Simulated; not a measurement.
# C: one candidate of a structure search, part 3 of 4

Aim: relax a trial structure of C and see where it ends.

DFT PBE, scalar-relativistic, plane waves, PAW. The steps go on from the part before.

**4. Full relaxation**

The end of the coarse run is made exact in the group found at a tolerance of 0.06 Å and reduced to its primitive cell.

The input, input.yaml:

```yaml
crystal:
  lattice:
    - [3.1977747317, 0.0, 0.0]
    - [0.0, 3.1977747317, 0.0]
    - [0.0, 0.0, 1.2864119297]
  atoms:
    - { symbol: C, position: [0.5, 0.5, 0.5] }
basis:
  ecutwfc: 420
kpoints:
  mp_grid: { grid: [18, 18, 42] }
hamiltonian:
  xc: pbe
scf:
  occupations: { method: gaussian, width: 0.1 }
output:
  forces: true
  stress: true
  eigenvalues: true
relax:
  adjacent_minimum: "off"
  f_tol: 0.01
  max_steps: 80
  cell: { stress_tol: 0.05 }
```

Launch:

```sh
$ dft run input.yaml --threads 1 --pin off --max-ram 2048MiB --backend cpu --events-out ev --progress --plain --runs-dir out
```

What it wrote:

```text
Warning: RAYON_NUM_THREADS=1 ignored (pool sized by the plan → 1); use --threads N
Engine: dft, x86_64-unknown-linux-gnu
Pseudopotentials: kind: paw
Pseudopotential: C, paw, valence charge 4, recommended cutoff 420 eV (normal), C.paw
Functional definition: PBE
  parameter kappa = 0.804
  parameter beta = 0.06672455060314922
  exchange = pbe_x(kappa = kappa, mu = beta*pi^2/3)
  correlation = pbe_c(beta = beta)
Crystal: 1 atoms, lattice volume = 13.155 Å³
Basis set: ecut = 420 eV, 245 PW (Γ), exchange–correlation on 48×48×18 points (8 copies of the dense FFT grid, shifted against one another)
Bands: 6, of which v1, the nominal top of the filled ones, is band 2 counted from 1 (1 counted from 0)
Symmetry: 16 space group operations
Space group: P4/mmm (ITA 123), of the structure as read, at distance tolerance 2.4e-5 Å
k-points: 1210 of 13608
Non-local potential: C, projectors of the file, l = 0: 2, l = 1: 2, l = 2: 1
PAW form: soft (Blöchl's): semilocal exchange-correlation on the pseudo side does not see the compensation charge
PAW one-centre angular grid: C, 110 points (default); XC on 64 Gauss nodes
Initial density: superposition of atomic densities (neutral atoms: chi_scale 0, normalization atom), corrected by the library's trained network
Initial wavefunctions: pseudopotential atomic-orbital guess
Functional: x = pbe(κ = 0.804, μ = 0.2195149727645171), c = pbe(β = 0.06672455060314922)
SCF iter   1: F=—  HF=-249.913373 eV  |F-HF|=—  |Δ(HF+E_count)|=         —  Δρ=5.07e-3  dr2=1.50e-3  ethr=1.77e-3  ⟨swp⟩=4.9  Hψ=61161  notcnv=0
preconditioner: auto → none  [metal: Δε(μ)=0.004 eV  Ē_g=21.199 eV  σ=0.100 eV  W_gap=0.02  n_scr=4 (ndim 8)  ℏωp=20.5 eV  f_vac=0.099  D(μ)=0.14/eV (n_scr^D=0)  sad-step TF]
SCF iter   2: F=—  HF=-249.914761 eV  |F-HF|=—  |Δ(HF+E_count)|=   1.39e-3  Δρ=3.04e-3  dr2=6.32e-4  ethr=3.76e-5  ⟨swp⟩=1.4  Hψ=17556  notcnv=0
SCF iter   3: F=—  HF=-249.915596 eV  |F-HF|=—  |Δ(HF+E_count)|=   8.35e-4  Δρ=2.87e-4  dr2=4.37e-6  ethr=1.58e-5  ⟨swp⟩=2.2  Hψ=10646  notcnv=0
SCF iter   4: F=—  HF=-249.915602 eV  |F-HF|=—  |Δ(HF+E_count)|=   5.43e-6  Δρ=7.42e-5  dr2=3.05e-7  ethr=1.09e-7  ⟨swp⟩=2.2  Hψ=9007  notcnv=0  defer=3
iter 5 did not close the SCF: its close was put off for the readings that it lacked (scf_convergence_deferred on its scf_iter line)
SCF iter   5: F=-249.915603 eV  HF=-249.915603 eV  |F-HF|=3.61e-9  |Δ(HF+E_count)|=   9.02e-7  Δρ=1.02e-5  dr2=7.11e-9  ethr=7.61e-9  ⟨swp⟩=2.1  Hψ=9103  notcnv=0  defer=3
SCF iter   6: F=-249.915603 eV  HF=-249.915603 eV  |F-HF|=3.56e-10  |Δ(HF+E_count)|=   2.68e-9  Δρ=1.53e-6  dr2=1.20e-10  ethr=1.78e-10  ⟨swp⟩=3.4  Hψ=30575  notcnv=0
the search or the solves at the SCF's close seem to have found levels that the self-consistency loop had missed (the run counts 1). By its estimate they hold under 1e-12 electrons; where the run keeps them, the occupations were computed again with them
SCF 1 converged in 6 iterations: F = -249.915603 eV  dr2 = 1.20e-10
relax step   1: F+E_penalty+E_count = -249.91560266 eV  Δ(F+E_penalty+E_count) = +0.000e0 eV  max|allowed force component| = 0.000e0 eV/Å  Δτ_max = 0.0000 Å  P = +0.722 GPa  Ω = 13.155 Å³  (6 SCF iters, dr2 threshold 1.00e-7 eV, accepted)
Crystal: 1 atoms, lattice volume = 14.426 Å³
Basis set: ecut = 420 eV, 261 PW (Γ), exchange–correlation on 48×48×18 points (8 copies of the dense FFT grid, shifted against one another)
Initial density: handed on by an earlier stage of this run
Initial wavefunctions: those handed on with the density
iter 1 solved again at ethr=4.02e-4 eV; its pass at ethr=3.10e-3 eV (dr2=1.61e-2 eV) is discarded
SCF iter   1: F=—  HF=-249.937519 eV  |F-HF|=—  |Δ(HF+E_count)|=         —  Δρ=8.60e-3  dr2=1.56e-2  ethr=4.02e-4  ⟨swp⟩=1.0  Hψ=81755  notcnv=0
preconditioner: auto → none  [metal: Δε(μ)=0.019 eV  Ē_g=20.723 eV  σ=0.100 eV  W_gap=0.11  n_scr=4 (ndim 8)  ℏωp=19.6 eV  f_vac=0.141  D(μ)=0.24/eV (n_scr^D=0)]
SCF iter   2: F=—  HF=-249.931898 eV  |F-HF|=—  |Δ(HF+E_count)|=   5.62e-3  Δρ=2.48e-3  dr2=7.21e-4  ethr=3.89e-4  ⟨swp⟩=2.9  Hψ=13229  notcnv=0
SCF iter   3: F=—  HF=-249.931914 eV  |F-HF|=—  |Δ(HF+E_count)|=   1.61e-5  Δρ=9.37e-4  dr2=4.85e-5  ethr=1.80e-5  ⟨swp⟩=2.0  Hψ=9562  notcnv=0
SCF iter   4: F=—  HF=-249.931956 eV  |F-HF|=—  |Δ(HF+E_count)|=   4.11e-5  Δρ=1.81e-5  dr2=1.18e-8  ethr=2.50e-9  ⟨swp⟩=5.0  Hψ=46455  notcnv=0
SCF iter   5: F=-249.931956 eV  HF=-249.931956 eV  |F-HF|=1.49e-9  |Δ(HF+E_count)|=   3.61e-8  Δρ=2.87e-6  dr2=3.35e-10  ethr=2.95e-10  ⟨swp⟩=1.5  Hψ=21049  notcnv=0
SCF 2 converged in 5 iterations: F = -249.931956 eV  dr2 = 3.35e-10
relax step   2: F+E_penalty+E_count = -249.93195563 eV  Δ(F+E_penalty+E_count) = -1.635e-2 eV  max|allowed force component| = 0.000e0 eV/Å  Δτ_max = 0.0000 Å  P = +0.620 GPa  Ω = 14.426 Å³  energy of the carried Pulay correction = -3.396e-3 eV  (5 SCF iters, dr2 threshold 1.00e-7 eV, accepted)
Crystal: 1 atoms, lattice volume = 15.081 Å³
Basis set: ecut = 420 eV, 289 PW (Γ), exchange–correlation on 48×48×18 points (8 copies of the dense FFT grid, shifted against one another)
iter 1 solved again at ethr=1.03e-4 eV; its pass at ethr=3.10e-3 eV (dr2=4.13e-3 eV) is discarded
SCF iter   1: F=—  HF=-249.934663 eV  |F-HF|=—  |Δ(HF+E_count)|=         —  Δρ=4.27e-3  dr2=3.98e-3  ethr=1.03e-4  ⟨swp⟩=1.0  Hψ=76778  notcnv=0
preconditioner: auto → LDOS  [metal: Δε(μ)=0.004 eV  Ē_g=20.615 eV  σ=0.100 eV  W_gap=0.02  n_scr=4 (ndim 8)  ℏωp=19.1 eV  f_vac=0.141  D(μ)=0.30/eV (n_scr^D=4)  β→1.0]
SCF iter   2: F=—  HF=-249.933075 eV  |F-HF|=—  |Δ(HF+E_count)|=   1.59e-3  Δρ=1.42e-3  dr2=1.20e-4  ethr=9.94e-5  ⟨swp⟩=2.7  Hψ=11017  notcnv=0
SCF iter   3: F=—  HF=-249.933162 eV  |F-HF|=—  |Δ(HF+E_count)|=   8.71e-5  Δρ=1.65e-4  dr2=6.31e-6  ethr=3.00e-6  ⟨swp⟩=2.3  Hψ=9812  notcnv=0
SCF iter   4: F=—  HF=-249.933180 eV  |F-HF|=—  |Δ(HF+E_count)|=   1.77e-5  Δρ=3.37e-5  dr2=2.93e-7  ethr=1.58e-7  ⟨swp⟩=1.9  Hψ=9168  notcnv=0
SCF iter   5: F=-249.933180 eV  HF=-249.933180 eV  |F-HF|=1.61e-9  |Δ(HF+E_count)|=   7.82e-8  Δρ=3.67e-6  dr2=3.24e-9  ethr=2.50e-9  ⟨swp⟩=5.4  Hψ=39421  notcnv=0
SCF 3 converged in 5 iterations: F = -249.933180 eV  dr2 = 3.24e-9
relax step   3: F+E_penalty+E_count = -249.93317966 eV  Δ(F+E_penalty+E_count) = -1.224e-3 eV  max|allowed force component| = 0.000e0 eV/Å  Δτ_max = 0.0000 Å  P = +0.152 GPa  Ω = 15.081 Å³  energy of the carried Pulay correction = -5.026e-3 eV  (5 SCF iters, dr2 threshold 1.00e-7 eV, accepted)
[... from here on, the SCF cycles and remarks between the steps are left out ...]
relax step   4: F+E_penalty+E_count = -249.93288594 eV  Δ(F+E_penalty+E_count) = +2.937e-4 eV  max|allowed force component| = 0.000e0 eV/Å  Δτ_max = 0.0000 Å  P = +0.006 GPa  Ω = 15.263 Å³  energy of the carried Pulay correction = -5.468e-3 eV  (4 SCF iters, dr2 threshold 1.00e-7 eV, accepted)
relax step   5: F+E_penalty+E_count = -249.94598425 eV  Δ(F+E_penalty+E_count) = -1.310e-2 eV  max|allowed force component| = 0.000e0 eV/Å  Δτ_max = 0.0000 Å  P = +0.984 GPa  Ω = 15.263 Å³  stress off target by 1.32e0 GPa  SCF on the basis re-selected at this cell (its energy is not comparable with the rows above)  (5 SCF iters)
relax step   6: F+E_penalty+E_count = -249.95001837 eV  Δ(F+E_penalty+E_count) = -4.034e-3 eV  max|allowed force component| = 0.000e0 eV/Å  Δτ_max = 0.0000 Å  P = +0.434 GPa  Ω = 16.346 Å³  energy of the carried Pulay correction = -2.631e-3 eV  (5 SCF iters, dr2 threshold 1.00e-7 eV, accepted)
relax step   7: F+E_penalty+E_count = -249.94933821 eV  Δ(F+E_penalty+E_count) = +6.802e-4 eV  max|allowed force component| = 0.000e0 eV/Å  Δτ_max = 0.0000 Å  P = -0.134 GPa  Ω = 17.618 Å³  energy of the carried Pulay correction = -5.534e-3 eV  (5 SCF iters, dr2 threshold 1.00e-7 eV, accepted)
relax step   8: F+E_penalty+E_count = -249.95007739 eV  Δ(F+E_penalty+E_count) = -7.392e-4 eV  max|allowed force component| = 0.000e0 eV/Å  Δτ_max = 0.0000 Å  P = +0.018 GPa  Ω = 17.339 Å³  energy of the carried Pulay correction = -4.914e-3 eV  (4 SCF iters, dr2 threshold 8.10e-8 eV, accepted)
relax step   9: F+E_penalty+E_count = -249.94997242 eV  Δ(F+E_penalty+E_count) = +1.050e-4 eV  max|allowed force component| = 0.000e0 eV/Å  Δτ_max = 0.0000 Å  P = -0.001 GPa  Ω = 17.389 Å³  energy of the carried Pulay correction = -5.026e-3 eV  (5 SCF iters, accepted)
relax step  10: F+E_penalty+E_count = -249.96046185 eV  Δ(F+E_penalty+E_count) = -1.049e-2 eV  max|allowed force component| = 0.000e0 eV/Å  Δτ_max = 0.0000 Å  P = +0.690 GPa  Ω = 17.389 Å³  stress off target by 9.11e-1 GPa  SCF on the basis re-selected at this cell (its energy is not comparable with the rows above)  (5 SCF iters)
relax step  11: F+E_penalty+E_count = -249.96250886 eV  Δ(F+E_penalty+E_count) = -2.047e-3 eV  max|allowed force component| = 0.000e0 eV/Å  Δτ_max = 0.0000 Å  P = +0.466 GPa  Ω = 18.607 Å³  energy of the carried Pulay correction = -3.296e-3 eV  (5 SCF iters, dr2 threshold 1.00e-7 eV, accepted)
relax step  12: F+E_penalty+E_count = -249.95828870 eV  Δ(F+E_penalty+E_count) = +4.220e-3 eV  max|allowed force component| = 0.000e0 eV/Å  Δτ_max = 0.0000 Å  P = -0.059 GPa  Ω = 20.077 Å³  energy of the carried Pulay correction = -9.164e-3 eV  (5 SCF iters, dr2 threshold 1.00e-7 eV, accepted)
relax step  13: F+E_penalty+E_count = -249.96020393 eV  Δ(F+E_penalty+E_count) = -1.915e-3 eV  max|allowed force component| = 0.000e0 eV/Å  Δτ_max = 0.0000 Å  P = +0.061 GPa  Ω = 19.677 Å³  energy of the carried Pulay correction = -7.363e-3 eV  (4 SCF iters, dr2 threshold 7.19e-8 eV, accepted)
relax step  14: F+E_penalty+E_count = -249.95968419 eV  Δ(F+E_penalty+E_count) = +5.197e-4 eV  max|allowed force component| = 0.000e0 eV/Å  Δτ_max = 0.0000 Å  P = -0.260 GPa  Ω = 19.792 Å³  energy of the carried Pulay correction = -7.864e-3 eV  (4 SCF iters, dr2 threshold 1.20e-8 eV, rejected (line search))
relax step  15: F+E_penalty+E_count = -249.96000244 eV  Δ(F+E_penalty+E_count) = +2.015e-4 eV  max|allowed force component| = 0.000e0 eV/Å  Δτ_max = 0.0000 Å  P = +0.023 GPa  Ω = 19.726 Å³  energy of the carried Pulay correction = -7.579e-3 eV  (5 SCF iters, accepted)
relax step  16: F+E_penalty+E_count = -249.95955794 eV  Δ(F+E_penalty+E_count) = +4.445e-4 eV  max|allowed force component| = 0.000e0 eV/Å  Δτ_max = 0.0000 Å  P = -0.011 GPa  Ω = 19.827 Å³  energy of the carried Pulay correction = -8.035e-3 eV  (5 SCF iters, accepted)
relax step  17: F+E_penalty+E_count = -249.96991995 eV  Δ(F+E_penalty+E_count) = -1.036e-2 eV  max|allowed force component| = 0.000e0 eV/Å  Δτ_max = 0.0000 Å  P = +0.168 GPa  Ω = 19.827 Å³  stress off target by 3.58e-1 GPa  SCF on the basis re-selected at this cell (its energy is not comparable with the rows above)  (5 SCF iters)
relax step  18: F+E_penalty+E_count = -249.96954385 eV  Δ(F+E_penalty+E_count) = +3.761e-4 eV  max|allowed force component| = 0.000e0 eV/Å  Δτ_max = 0.0000 Å  P = +0.113 GPa  Ω = 20.628 Å³  energy of the carried Pulay correction = -1.730e-3 eV  (5 SCF iters, dr2 threshold 1.00e-7 eV, accepted)
relax step  19: F+E_penalty+E_count = -249.96744758 eV  Δ(F+E_penalty+E_count) = +2.096e-3 eV  max|allowed force component| = 0.000e0 eV/Å  Δτ_max = 0.0000 Å  P = +0.016 GPa  Ω = 21.558 Å³  energy of the carried Pulay correction = -4.379e-3 eV  (5 SCF iters, dr2 threshold 8.66e-8 eV, accepted)
relax step  20: F+E_penalty+E_count = -249.97249629 eV  Δ(F+E_penalty+E_count) = -5.049e-3 eV  max|allowed force component| = 0.000e0 eV/Å  Δτ_max = 0.0000 Å  P = +0.064 GPa  Ω = 21.558 Å³  stress off target by 1.43e-1 GPa  SCF on the basis re-selected at this cell (its energy is not comparable with the rows above)  (5 SCF iters)
relax step  21: F+E_penalty+E_count = -249.97140251 eV  Δ(F+E_penalty+E_count) = +1.094e-3 eV  max|allowed force component| = 0.000e0 eV/Å  Δτ_max = 0.0000 Å  P = +0.013 GPa  Ω = 22.335 Å³  energy of the carried Pulay correction = -1.539e-3 eV  (5 SCF iters, dr2 threshold 5.14e-8 eV, accepted)
relax step  22: F+E_penalty+E_count = -249.97068933 eV  Δ(F+E_penalty+E_count) = +7.132e-4 eV  max|allowed force component| = 0.000e0 eV/Å  Δτ_max = 0.0000 Å  P = -0.000 GPa  Ω = 22.660 Å³  energy of the carried Pulay correction = -2.294e-3 eV  (6 SCF iters, accepted)
relax step  23: F+E_penalty+E_count = -249.97321533 eV  Δ(F+E_penalty+E_count) = -2.526e-3 eV  max|allowed force component| = 0.000e0 eV/Å  Δτ_max = 0.0000 Å  P = +0.027 GPa  Ω = 22.660 Å³  stress off target by 6.99e-2 GPa  SCF on the basis re-selected at this cell (its energy is not comparable with the rows above)  (5 SCF iters)
relax step  24: F+E_penalty+E_count = -249.97233933 eV  Δ(F+E_penalty+E_count) = +8.760e-4 eV  max|allowed force component| = 0.000e0 eV/Å  Δτ_max = 0.0000 Å  P = +0.007 GPa  Ω = 23.218 Å³  energy of the carried Pulay correction = -1.023e-3 eV  (5 SCF iters, dr2 threshold 1.22e-8 eV, accepted)
iter 1 solved again at ethr=1.28e-7 eV; its pass at ethr=3.10e-3 eV (dr2=5.12e-6 eV) is discarded
SCF iter   1: F=—  HF=-249.973404 eV  |F-HF|=—  |Δ(HF+E_count)|=         —  Δρ=1.16e-4  dr2=5.03e-7  ethr=1.28e-7  ⟨swp⟩=3.0  Hψ=81054  notcnv=0
preconditioner: auto → none  [insulator: Δε(μ)=0.604 eV  Ē_g=19.402 eV  σ=0.100 eV  W_gap=1.00  n_scr=4 (ndim 8)  ℏωp=15.4 eV  f_vac=0.377  D(μ)=0.00/eV (n_scr^D=0)  ε∞_Penn≈1.6]
SCF iter   2: F=—  HF=-249.973410 eV  |F-HF|=—  |Δ(HF+E_count)|=   6.35e-6  Δρ=5.75e-5  dr2=9.83e-8  ethr=1.26e-8  ⟨swp⟩=2.0  Hψ=9680  notcnv=0
SCF iter   3: F=—  HF=-249.973411 eV  |F-HF|=—  |Δ(HF+E_count)|=   8.71e-7  Δρ=9.95e-6  dr2=3.71e-9  ethr=2.46e-9  ⟨swp⟩=2.4  Hψ=9538  notcnv=0
SCF iter   4: F=—  HF=-249.973411 eV  |F-HF|=—  |Δ(HF+E_count)|=   2.42e-8  Δρ=8.10e-7  dr2=6.03e-11  ethr=9.27e-11  ⟨swp⟩=2.0  Hψ=9680  notcnv=0
SCF iter   5: F=-249.973411 eV  HF=-249.973411 eV  |F-HF|=4.49e-12  |Δ(HF+E_count)|=  1.17e-10  Δρ=6.46e-8  dr2=1.58e-12  ethr=1.00e-12  ⟨swp⟩=5.6  Hψ=23020  notcnv=0
SCF 25 converged in 5 iterations: F = -249.973411 eV  dr2 = 1.58e-12
relax step  25: F+E_penalty+E_count = -249.97341111 eV  Δ(F+E_penalty+E_count) = -1.072e-3 eV  max|allowed force component| = 0.000e0 eV/Å  Δτ_max = 0.0000 Å  P = +0.018 GPa  Ω = 23.218 Å³  stress off target by 4.34e-2 GPa  SCF on the basis re-selected at this cell (its energy is not comparable with the rows above)  (5 SCF iters)
basis re-selected at this cell: Δ(F+E_penalty+E_count) = -1.072e-3 eV, ΔP = +0.011 GPa vs the last step (what re-selecting the basis moved, of the pressure what is left beyond the Pulay correction that the steps carried, after the strain that the cell walked since its last selection, with what the two solves' SCF thresholds leave and, on support functions, any second-order correction that the steps lacked; it is no measure of the basis error at this ecutwfc). This SCF's stress stands 4.34e-2 GPa from its target on what of the cell is left free (relax.cell.stress_tol is 5.00e-2 GPa) and its largest allowed force component is 0.00e0 eV/Å (relax.f_tol is 1.00e-2 eV/Å): within both
SCF converged after 5 iterations
Free energy (F): -249.973411 eV
Harris-Foulkes:  -249.973411 eV  (|F-HF|=4.49e-12)
Internal energy: -249.973411 eV  (E = F + TS)
E sigma→0 (E₀):  -249.973411 eV
Entropy (-TS):   -0.000000 eV (-0.000 meV/atom)
Fermi energy:    -0.847498 eV
--- Per-component energies (eV) ---
  E_band       = -36.485497
  E_kinetic    = 88.443052
  E_local      = -270.519420  (includes V_loc(G=0)·N_el)
  E_nonlocal   = 27.915363
  E_hartree    = 91.062047
  E_xc         = -46.671257
  E_vxc        = -57.564113  (∫ρ·V_xc dr)
  E_paw        = -99.421824  (= ΣΔE_a)
  E_vpaw       = -6.884503  (= ΣTr[D̂ρ^β])
  E_aug_tail   = 0.000008  (compensation charges beyond the density's cutoff)
  E_ewald      = -40.781381
  E_smearing   = -0.000000  (= −TS)
  E_closure    = -0.000000  (closes the sum)
  Σ components = -249.973411   (vs F -249.973411, Δ=0.00e0)
--- Forces (eV/Å), atoms counted from 1 ---
  atom   1  C     -0.00000000     0.00000000    -0.00000000
  max |Σ_I F_I| component: 6.31e-30 eV/Å
--- Stress (GPa, compression-positive) ---
        0.043393       0.000000       0.000000
        0.000000       0.043393       0.000000
        0.000000       0.000000      -0.032961
  P = ⅓ Tr σ = 0.0179 GPa (0.179 kbar)
--- Band table (eV; the first three rows and the last of 1210) ---
  k-point 0: bands = ["-17.1536", "-6.0069", "-6.0069", "2.9138", "7.2810", "11.8518"]
  k-point 1: bands = ["-17.1241", "-5.9581", "-5.9581", "2.9597", "7.3328", "11.9025"]
  k-point 2: bands = ["-17.0356", "-5.8113", "-5.8113", "3.0971", "7.4882", "12.0548"]
  k-point 1209: bands = ["-9.9196", "7.7934", "10.2500", "10.2500", "21.5696", "21.5696"]
--- Relaxed structure (19 steps of the walk, 18 accepted, 6 SCFs on fresh bases) ---
  F+E_penalty+E_count = -249.97341111 eV   max|allowed force component| = 0.000e0 eV/Å   (the final SCF, on the basis selected at the relaxed cell)
  cell:  # Å, volume = 23.2177 Å³
    - [4.255174360988452, 3.53836670134476e-33, 0.0]
    - [4.060153496013112e-33, 4.255174360988452, 0.0]
    - [0.0, 0.0, 1.2822865289111527]
  atoms:
    - { symbol: C, position: [0.5, 0.5, 0.5000000000000001] }
```

Run time: 7.8 min. Hardware: 1 thread of Intel Xeon Platinum 8488C (Sapphire Rapids), shared host; peak memory 0.66 GiB.

The steps of the relaxation:

| step | E - E(step 1) (eV/cell) | largest force component (eV/Å) | pressure (GPa) | volume (Å³) |
| --- | --- | --- | --- | --- |
| 1 | 0.0000 | 0.0000 | 0.72 | 13.15 |
| 2 | -0.0164 | 0.0000 | 0.62 | 14.43 |
| 3 | -0.0176 | 0.0000 | 0.15 | 15.08 |
| 4 | -0.0173 | 0.0000 | 0.01 | 15.26 |
| 5 | -0.0304 | 0.0000 | 0.98 | 15.26 |
| 6 | -0.0344 | 0.0000 | 0.43 | 16.35 |
| 7 | -0.0337 | 0.0000 | -0.13 | 17.62 |
| 8 | -0.0345 | 0.0000 | 0.02 | 17.34 |
| 9 | -0.0344 | 0.0000 | 0.00 | 17.39 |
| 10 | -0.0449 | 0.0000 | 0.69 | 17.39 |
| 11 | -0.0469 | 0.0000 | 0.47 | 18.61 |
| 12 | -0.0427 | 0.0000 | -0.06 | 20.08 |
| 13 | -0.0446 | 0.0000 | 0.06 | 19.68 |
| 14 | -0.0441 | 0.0000 | -0.26 | 19.79 |
| 15 | -0.0444 | 0.0000 | 0.02 | 19.73 |
| 16 | -0.0440 | 0.0000 | -0.01 | 19.83 |
| 17 | -0.0543 | 0.0000 | 0.17 | 19.83 |
| 18 | -0.0539 | 0.0000 | 0.11 | 20.63 |
| 19 | -0.0518 | 0.0000 | 0.02 | 21.56 |
| 20 | -0.0569 | 0.0000 | 0.06 | 21.56 |
| 21 | -0.0558 | 0.0000 | 0.01 | 22.34 |
| 22 | -0.0551 | 0.0000 | 0.00 | 22.66 |
| 23 | -0.0576 | 0.0000 | 0.03 | 22.66 |
| 24 | -0.0567 | 0.0000 | 0.01 | 23.22 |
| 25 | -0.0578 | 0.0000 | 0.02 | 23.22 |

Step 1 is the start. Steps 5, 10, 17, 20, 23, 25 each repeat the geometry before them on a plane-wave basis chosen anew, so the energy can jump there without any move. Step 14 was tried and not accepted. The walk judges its steps with a correction for the finite basis (Pulay term) that this column leaves out, so accepted steps can climb here and lower ones be refused.

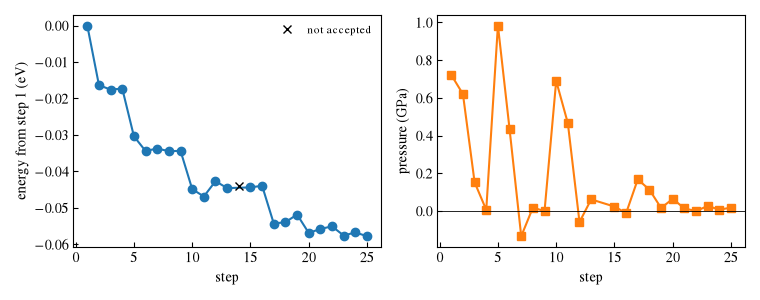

Energy and pressure along the relaxation.

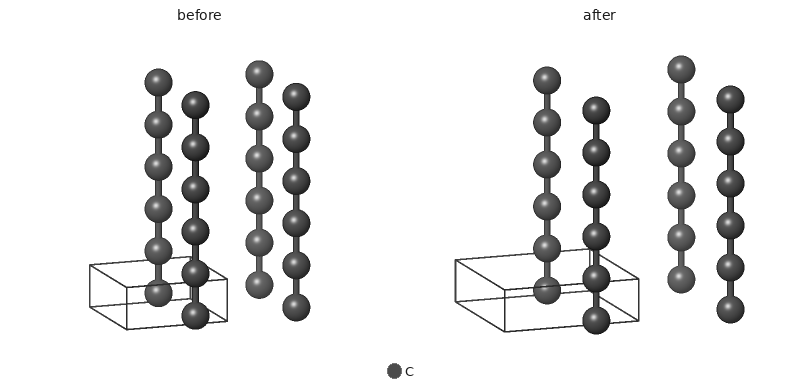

The structure before (left) and after (right) the relaxation, drawn at the same scale.

|  | before | after | change |
| --- | --- | --- | --- |
| a (Å) | 3.198 | 4.255 | +33.1 % |
| b (Å) | 3.198 | 4.255 | +33.1 % |
| c (Å) | 1.286 | 1.282 | -0.3 % |
| volume (Å³/atom) | 13.15 | 23.22 | +76.5 % |
| shortest distance (Å) | 1.286 | 1.282 | -0.3 % |
| space group (0.01 Å) | P4/mmm | P4/mmm | same |

The end holds layers, chains or molecules that no bond joins, and this functional has no dispersion term, so the space between them comes out too large.

The run keeps the 16 symmetry operations of the start, so it could not have lowered the symmetry.

(Continued in part 4 of 4.)
